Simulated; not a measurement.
# I on the Ta(110) surface

I atoms on one face of a Ta(110) slab of four planes, one for every four atoms of the outermost plane. The atoms were relaxed with PBE. Deeper planes are drawn paler.

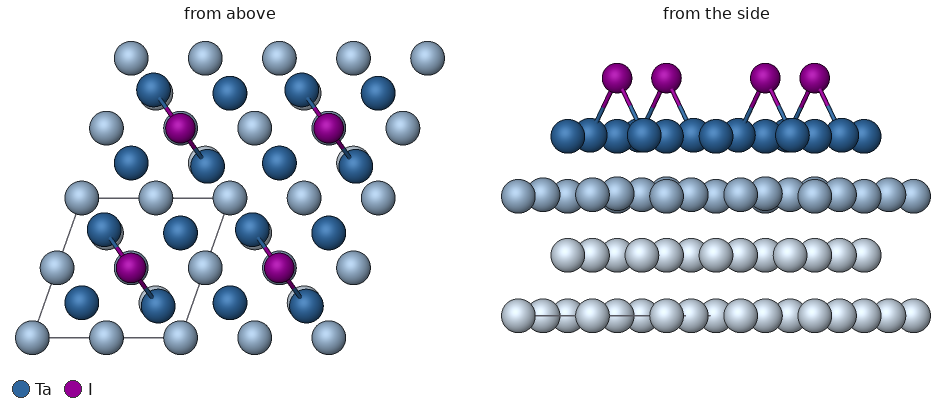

Each I sits on a bridge between two atoms, 2.23 Å above the outermost plane of Ta, with I–Ta distances of 2.86 Å. Whether another site would be lower in energy isn't told by this run.

Cost of the run (relaxation of atoms and DOS, PBE, Ta16I, 17 atoms, k-mesh 6×6×1, cutoff 420 eV): 6.8 min of wall time on 4 threads of Arm Neoverse V1, shared host.
